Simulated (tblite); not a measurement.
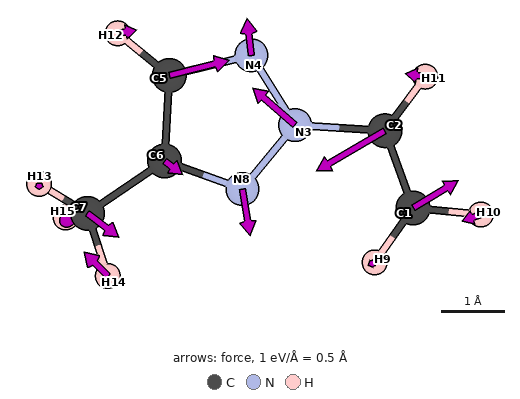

Starting geometry of C5H7N3 with the computed forces as purple arrows. The picture is a ball-and-stick view, seen face on.

Theory: tblite, GFN2-xTB geometry optimisation, gas phase. 

> Is this structure relaxed? If not, where do the atoms go?

It isn't relaxed: the largest force vector, on C2, is 2.58 eV/Å. The final displacements follow the starting forces only in part (cosine between the two patterns 0.46). Over 40 geometry steps the energy falls by 12.5 kcal/mol. H11 moves most after the best rigid fit: 0.27 Å. Largest moves by element: H 0.27 Å, C 0.13 Å, N 0.08 Å. Among the contacts that change: C2–N3 1.452 → 1.384 Å, N4–C5 1.356 → 1.318 Å, C7–H14 1.122 → 1.086 Å, C5–C6 1.383 → 1.409 Å. Bond angles that change, for instance: N3–C2–H11 122.3° → 112.2°, C1–C2–N3 114.2° → 123.2°, N4–N3–N8 108.5° → 114.4°.

The GFN2-xTB geometry optimisation behind this (15 atoms in its input) took 0.21 s of wall time on one thread of Arm Neoverse V1, with a peak memory of 0.18 GiB. The host was shared with other jobs, which can slow a run.
